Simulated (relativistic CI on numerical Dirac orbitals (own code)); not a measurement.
**Mc⁴⁺: relativistic CI calculation**

Mc⁴⁺. Computed at this level: Dirac-Coulomb-Breit CI, KLI orbitals optimised for each configuration, model QED (radiative potential, 1s self-energy scaled to tabulated hydrogen-like ionisation energies), valence Slater integrals scaled by 0.85, P86 correlation energy added to each configuration (relativistic CI on numerical Dirac orbitals, in-house).

**Input file**
```
atom Mc  Z=115  charge=4  electrons=111
nucleus A=290  rms_radius_fm=6.1036
hamiltonian dirac-coulomb  breit=on  qed=on  c_scale=1
orbitals kli  potential=per-configuration
slater_scale 0.85
correlation p86
mixing on
configurations
  [Rn] 5f14 6d10 7s
  [Rn] 5f14 6d9 7s2
  [Rn] 5f14 6d10 7p
  [Rn] 5f14 6d10 7d
  [Rn] 5f14 6d9 7s 7p
  [Rn] 5f14 6d9 6f 7s
  [Rn] 5f14 6d10 7f
  [Rn] 5f14 6d10 8s
  [Rn] 5f14 6d10 6f
  [Rn] 5f14 6d10 8p
end
```

Launched within a batch (the task file carries these settings):
```bash
python <driver script> task.json out
```

The program writes its results to a structured record and prints no log; tables and figures of this report are taken from that record.

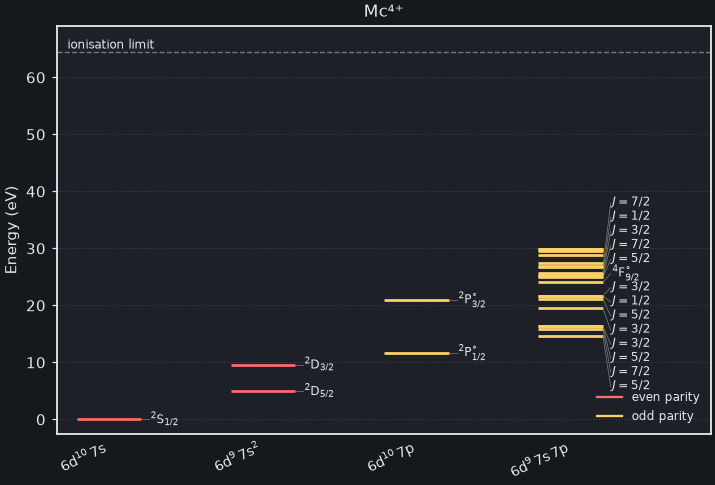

Level diagram of Mc V (Mc⁴⁺). The lowest level is 6d¹⁰ 7s ²S₁/₂. The first excited level, 6d⁹ 7s² ²D₅/₂, lies at 4.95 eV. The lowest level of opposite parity, 6d¹⁰ 7p ²P°₁/₂, is at 11.6 eV. The levels are close to jj coupling (mean leading weight 64 % in LS and 95 % in jj).

| Configuration | Level | E (eV) |
| --- | --- | --- |
| 6d¹⁰ 7s | ²S₁/₂ | 0 |
| 6d⁹ 7s² | ²D₅/₂ | 4.953 |
| 6d⁹ 7s² | ²D₃/₂ | 9.611 |
| 6d¹⁰ 7p | ²P°₁/₂ | 11.62 |
| 6d⁹ 7s 7p | [(6d₅/₂)⁵ 7s 7p₁/₂] J = 5/2 | 14.54 |
| 6d⁹ 7s 7p | [(6d₅/₂)⁵ 7s 7p₁/₂] J = 7/2 | 15.91 |
| 6d⁹ 7s 7p | [(6d₅/₂)⁵ 7s 7p₁/₂] J = 5/2 | 16.31 |
| 6d⁹ 7s 7p | [(6d₅/₂)⁵ 7s 7p₁/₂] J = 3/2 | 16.40 |
| 6d⁹ 7s 7p | [(6d₃/₂)³ 7s 7p₁/₂] J = 3/2 | 19.46 |
| 6d¹⁰ 7p | ²P°₃/₂ | 20.88 |
| 6d⁹ 7s 7p | [(6d₃/₂)³ 7s 7p₁/₂] J = 5/2 | 21.06 |
| 6d⁹ 7s 7p | [(6d₃/₂)³ 7s 7p₁/₂] J = 1/2 | 21.62 |
| 6d⁹ 7s 7p | [(6d₃/₂)³ 7s 7p₁/₂] J = 3/2 | 21.71 |
| 6d⁹ 7s 7p | ⁴F°₉/₂ | 24.08 |
| 6d⁹ 7s 7p | [(6d₅/₂)⁵ 7s 7p₃/₂] J = 5/2 | 25.02 |
| 6d⁹ 7s 7p | [(6d₅/₂)⁵ 7s 7p₃/₂] J = 7/2 | 25.07 |
| 6d⁹ 7s 7p | [(6d₅/₂)⁵ 7s 7p₃/₂] J = 3/2 | 25.33 |
| 6d⁹ 7s 7p | [(6d₅/₂)⁵ 7s 7p₃/₂] J = 1/2 | 25.72 |

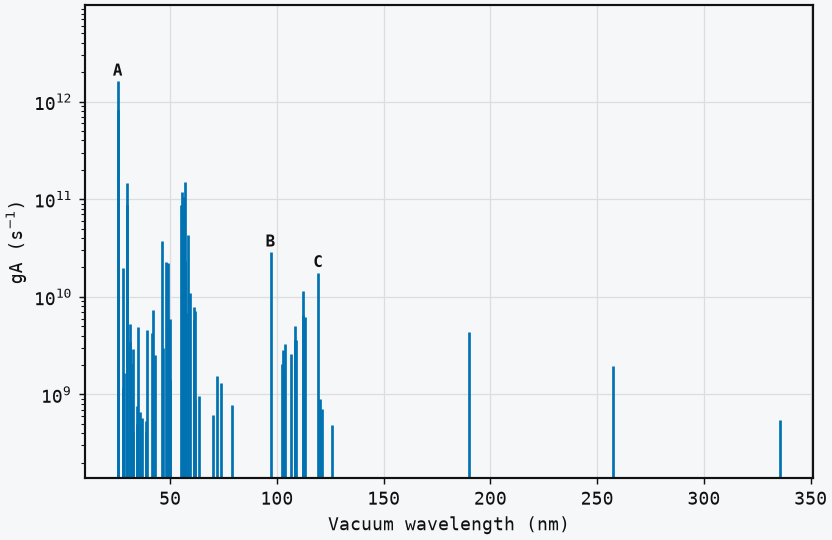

The stronger electric dipole lines (weighted rates gA) for Mc V (Mc⁴⁺). A: 6d⁹ 7s 6f ²P°₃/₂ → 6d¹⁰ 7s ²S₁/₂, 25.49 nm, gA = 1.6×10¹² s⁻¹; B: 6d¹⁰ 7d ²D₅/₂ → 6d¹⁰ 7p ²P°₃/₂, 97.02 nm, gA = 2.9×10¹⁰ s⁻¹; C: 6d¹⁰ 7f ²F°₇/₂ → 6d¹⁰ 7d ²D₅/₂, 119.4 nm, gA = 1.8×10¹⁰ s⁻¹. The strongest, A, lies in the extreme ultraviolet region.

**Results in brief**

- outcome: converged
- lowest level: 6d¹⁰ 7s ²S₁/₂
- first excited level: 6d⁹ 7s² ²D₅/₂, 39,952 cm⁻¹
- ionisation energy: 64.536 eV
- levels computed: 76
- SCF iterations: 96
- hardware: 1 thread of Intel Xeon (Granite Rapids), 16 GiB of memory available, shared host
- wall time: 1.1 s

**Notes**

Caveats: configurations can be misplaced by up to about 7 % of their energy; only a limited list of configurations is included, so lower levels can be missing; first configuration taken from a lighter isoelectronic ion.
